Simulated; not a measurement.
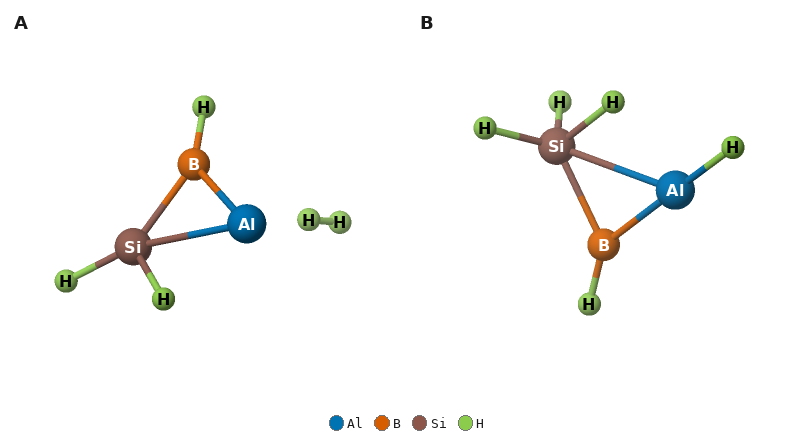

2 stationary structures of one formula. State: neutral, doublet. Geometries: PBE0-D4/def2-TZVP. Electronic energies: ωB97M-V/def2-TZVPP, without zero-point energy. No frequency run is at hand to confirm each as a minimum. Each is one conformer, not always the lowest.

Which structure is the most stable?

Answer. B is lowest (Cs); A lies 107.2 kJ/mol above it (C1).

Of two timed runs behind this (wB97M-V/def2-TZVPP; inputs of 8 atoms), the shorter needed 18 s of wall time and the longer 19 s, on 2 threads of Arm Neoverse V1. The hosts were shared, so the times are rough. The program was a development build.
